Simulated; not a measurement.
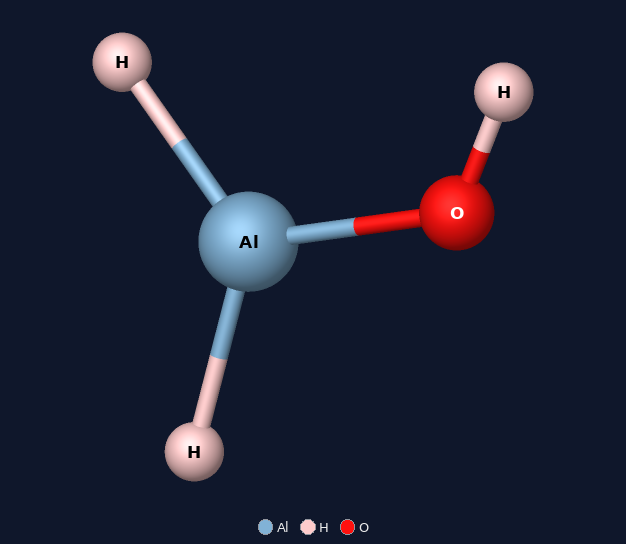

Sticks follow a distance rule. Harmonic vibrations computed with RKS PBE0-D4/def2-TZVP at a stationary point of the same level.

How many imaginary frequencies does it have?

Answer. A minimum: no imaginary frequency, and the lowest mode lies at 433 cm⁻¹.

List the wavenumbers.

Answer. 9 modes: 433, 489, 617, 673, 768, 865, 1928, 1963, 3960 cm⁻¹.

Run time: the PBE0-D4/def2-TZVP vibrational analysis behind this (5 atoms in its input) needed 16 s (wall time) on 2 threads of Arm Neoverse V2. The host was shared with other jobs. The program was a development build.
